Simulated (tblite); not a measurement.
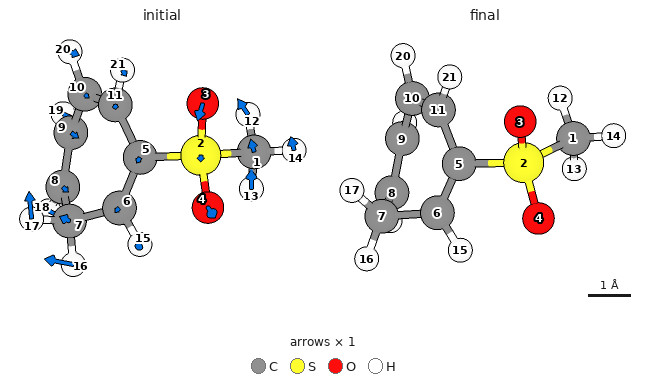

The structure of C8H10O2S before (left) and after (right) a relaxation, at one scale. The blue arrows give the displacements, at their true length.

The picture is a ball-and-stick view, seen from a free direction.

The calculation used tblite, GFN2-xTB geometry optimisation, gas phase. 

Question: Describe what moved and what it gained.

Answer: The energy falls by 0.313 eV in 127 geometry steps. The largest move after the best rigid fit is that of H16, 0.84 Å. By element the largest moves are H 0.84 Å, O 0.52 Å, C 0.35 Å, S 0.19 Å. Near-neighbour distances that change, for instance: C1–S2 1.773 → 1.820 Å, S2–C5 1.766 → 1.799 Å, C5–C11 1.452 → 1.428 Å, S2–O3 1.461 → 1.438 Å. Bond angles that change, for instance: C6–C7–C8 115.6° → 103.5°, C5–C6–C7 127.9° → 120.7°, C7–C6–H15 113.7° → 120.1°. Groups turn about C7–C8 by about 30°, C6–C7 by about 30°.
